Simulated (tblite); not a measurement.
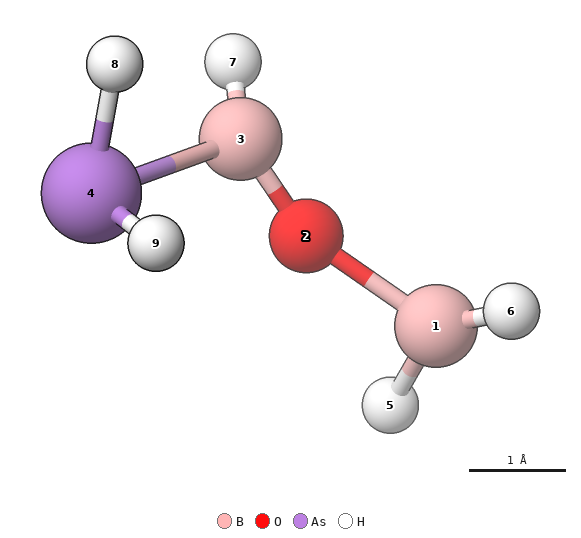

Fig. 1: The structure (ball-and-stick view, seen at a tilt; atoms are numbered from 1 in the order of the input). Bond lengths as drawn: As–B 2.26 Å, As–H 1.21 to 1.47 Å, B–H 0.90 to 1.34 Å and B–O 1.24 to 1.65 Å.

**Run report: B$_{2}$AsH$_{5}$O, single-point calculation**

The run: single-point calculation of B$_{2}$AsH$_{5}$O, SMILES BOB[AsH2]. Method and program: IPEA1-xTB, R-SCC, ddCPCM solvent (tblite 0.8.0).

The atoms were displaced at random from an optimised geometry.

Input file (job.py):
```python
# IPEA1-xTB single point with ASE
import json
import numpy as np
from ase import Atoms
from tblite.ase import TBLite
from ase.units import kcal, mol as mol_
from ase.units import Debye

mol = Atoms(
    symbols=["B", "O", "B", "As", "H", "H", "H", "H", "H"],
    positions=[
        [0.097662, 2.087144, 0.149641],
        [0.123839, 0.513424, 0.659673],
        [0.533251, -0.656766, 0.639972],
        [-1.014991, -1.889825, -0.451007],
        [-0.711708, 2.399807, 1.177012],
        [0.579531, 2.479119, -0.648561],
        [1.199370, -1.094475, 1.062444],
        [0.142634, -2.596821, -1.016495],
        [-1.182645, -1.249684, -1.468607],
    ],
)
start = mol.get_positions()

mol.calc = TBLite(
    method="IPEA1-xTB",
    charge=0,
    max_iterations=500,
    solvation=("ddX", 8.93, "cpcm"),
)
print(f"Potential energy: {mol.get_potential_energy() / (kcal / mol_):.6f} kcal/mol")
print(f"Dipole: {np.linalg.norm(mol.get_dipole_moment()) / Debye:.4f} D")
print("Charges:", np.round(mol.get_charges(), 4))
json.dump(dict(energy=mol.get_potential_energy(), forces=mol.get_forces().tolist(), dipole=mol.get_dipole_moment().tolist(), charges=mol.get_charges().tolist(),
               symbols=mol.get_chemical_symbols(), start=start.tolist(), final=mol.positions.tolist()), open("results.json", "w"))
```

Machine: 1 thread of Arm Neoverse V2, 128 GiB of memory available, shared host.

Command:
```bash
python job.py
```

Log:
```
------------------------------------------------------------
  cycle        total energy    energy error   density error
------------------------------------------------------------
      1     -13.20720721510  -1.3569682E+01   4.5093442E-01
      2     -13.30383501564  -9.6627801E-02   3.3031614E-01
      3     -13.34969228010  -4.5857264E-02   1.7259624E-01
      4     -13.37861146981  -2.8919190E-02   3.0032059E-02
      5     -13.38194558638  -3.3341166E-03   3.5396633E-03
      6     -13.38194002494   5.5614397E-06   2.7936448E-03
      7     -13.38195538059  -1.5355650E-05   1.2183745E-03
      8     -13.38195740869  -2.0280935E-06   2.0100221E-04
      9     -13.38195750693  -9.8244408E-08   2.8981454E-05
     10     -13.38195750819  -1.2652368E-09   2.2247139E-06
------------------------------------------------------------

 total:                                   0.088 sec
Potential energy: -8397.305116 kcal/mol
Dipole: 3.2567 D
Charges: [ 0.0714 -0.1894  0.022  -0.0982  0.027   0.0538  0.0306  0.0233  0.0594]
```

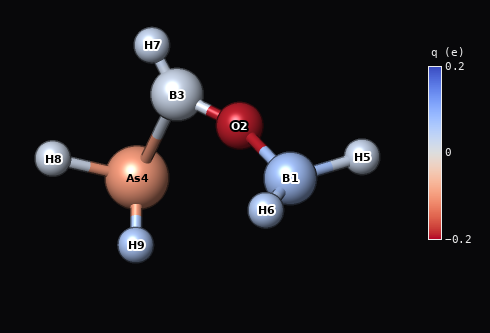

Fig. 2: Mulliken charges, as the colour of each atom (ball-and-stick view, seen at a tilt; atoms are numbered from 1 in the order of the input). By element: B +0.02 to +0.07, O −0.19, As −0.10 and H +0.02 to +0.06 e.

Summary:

```csv
quantity,value
outcome,converged
total energy,−13.381957 hartree
largest force,23.652 eV/Å
dipole moment,3.26 D
peak memory,0.11 GiB
```

Settings chosen away from the usual ones: epsilon; max_iter; solvent_model.

Cost: the tblite run behind this (9 atoms in its input) took 0.28 s of wall time on one thread of Arm Neoverse V2. The machine was shared, so the time is rough.
